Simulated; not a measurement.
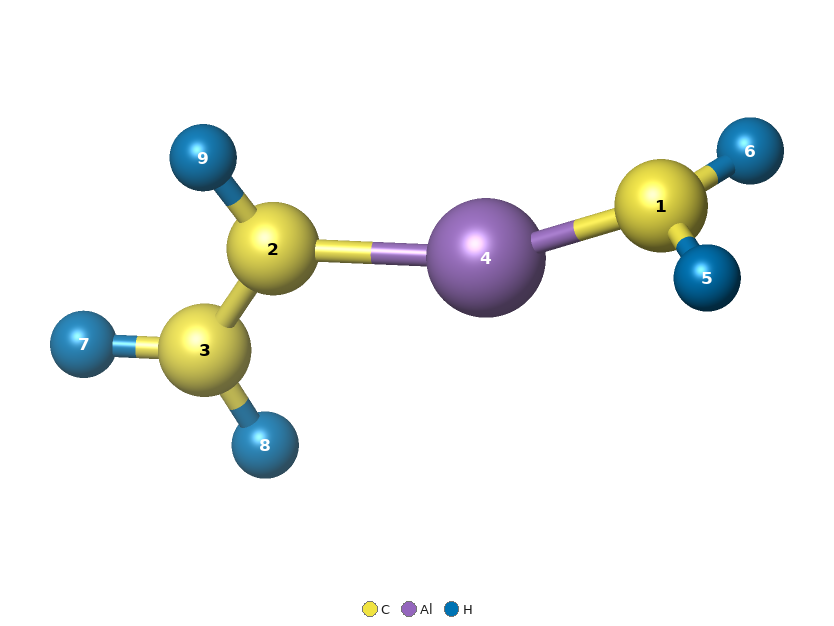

The computed structure is the end point of a PBE-D4/def2-SVP optimisation. No frequency run is at hand to confirm it as a minimum.

Estimate the angles Al4–C1–H5, Al4–C1–H6, C3–C2–Al4, C3–C2–H9, Al4–C2–H9, C2–C3–H7, C2–C3–H8, C1–Al4–C2.

| angle | degrees |
| --- | --- |
| Al4–C1–H5 | 119.3 |
| Al4–C1–H6 | 119.8 |
| C3–C2–Al4 | 122.9 |
| C3–C2–H9 | 117.2 |
| Al4–C2–H9 | 119.9 |
| C2–C3–H7 | 122.1 |
| C2–C3–H8 | 122.4 |
| C1–Al4–C2 | 157.6 |

Run time: the calculation behind this (9 atoms in its input) took 37 s on 2 threads of Arm Neoverse V2. The host was shared, and the program was a development build.
